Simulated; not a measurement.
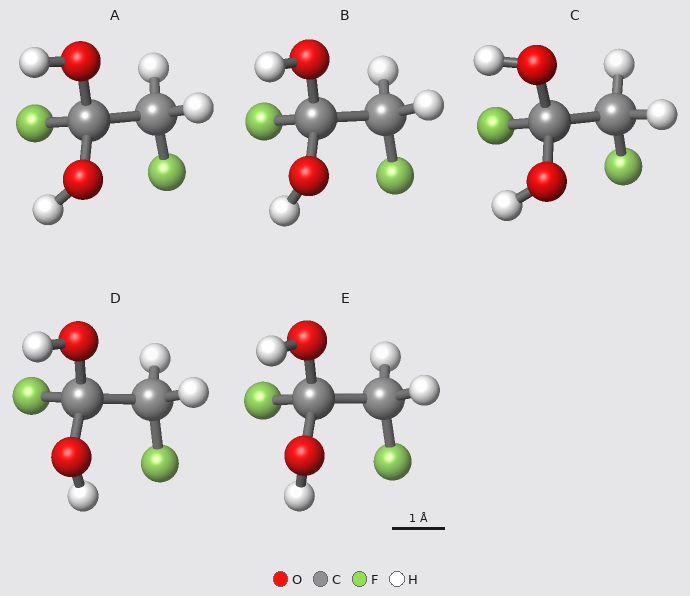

5 geometries from one relaxation of C$_{2}$H$_{4}$F$_{2}$O$_{2}$ (coarse preliminary run), in shuffled order. A ball-and-stick model, seen at a tilt.

The start comes from a force field.

The calculation used RKS PBE-D4/def2-SVP. (force threshold 0.03 eV/Å; at most 200 steps)

Put them in the order of the run, from the start to the converged end.

Answer. C, A, B, E, D. They are steps 0, 3, 4, 6, 13, at +73.6 kJ/mol, +17.5 kJ/mol, +10.5 kJ/mol, +3.09 kJ/mol relative to the last. After 12 accepted moves (13 points after the start) the energy has fallen by 73.6 kJ/mol. Largest force component: 3.9 eV/Å at the start, 0.013 eV/Å at the end. The line search rejected the trial step at point 7 of the run, counted from 0. An H atom moves most after the best rigid fit: 0.78 Å. Largest moves by element: H 0.78 Å, F 0.45 Å, O 0.35 Å, C 0.19 Å. Some distances before and after: C–F 1.293 → 1.408 Å, C–O 1.430 → 1.381 Å, H–O 0.930 → 0.978 Å, C–O 1.390 → 1.366 Å. Bond angles that change, for instance: H–C–H 104.2° → 110.2°, F–C–C 112.6° → 107.3°, O–C–F 104.7° → 110.0°. Among other motions, groups turn about C–O by about 70°, C–O by about 45°. The run took 6 s on 4 threads of AMD EPYC 9R45 96-Core (shared host).
